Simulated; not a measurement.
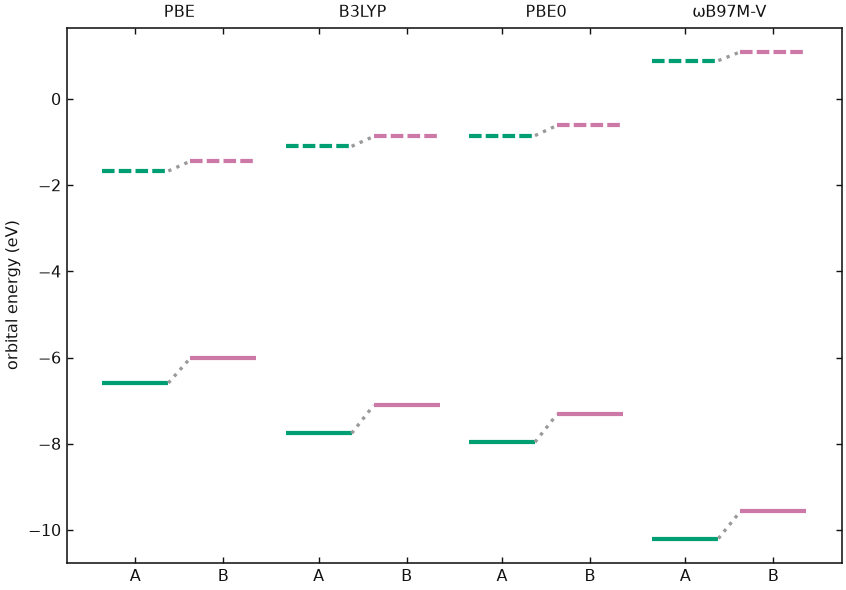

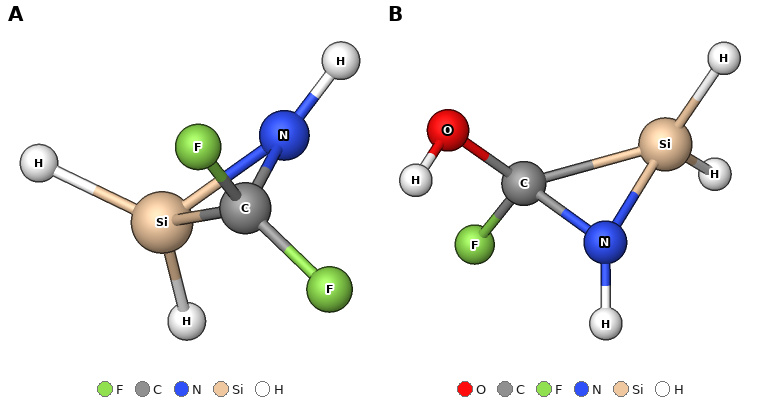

One change: A, CH₃F₂NSi (SMILES FC1(F)N[SiH2]1), becomes B, CH₄FNOSi (SMILES O[C@]1(F)N[SiH2]1). F on C is replaced by OH. HOMO (solid) and LUMO (dashed) computed in def2-TZVPP at PBE0-D4/def2-TZVP geometries, both minima by their frequencies, gas phase. Empty levels above zero depend strongly on the basis.

Q: What does the change do to HOMO and LUMO?

A: PBE: the HOMO rises by 0.58 eV, the LUMO rises by 0.23 eV, and the separation goes from 4.92 to 4.57 eV. B3LYP: the HOMO rises by 0.65 eV, the LUMO rises by 0.23 eV, and the separation goes from 6.66 to 6.24 eV. PBE0: the HOMO rises by 0.65 eV, the LUMO rises by 0.23 eV, and the separation goes from 7.11 to 6.70 eV. ωB97M-V: the HOMO rises by 0.63 eV, the LUMO rises by 0.20 eV, and the separation goes from 11.09 to 10.66 eV.

Q: Do the functionals agree on the effect?

A: They agree on the direction for both levels; the HOMO shift lies between 0.58 and 0.65 eV and the LUMO shift between 0.20 and 0.23 eV, while the separations themselves differ by up to 6.2 eV between functionals.
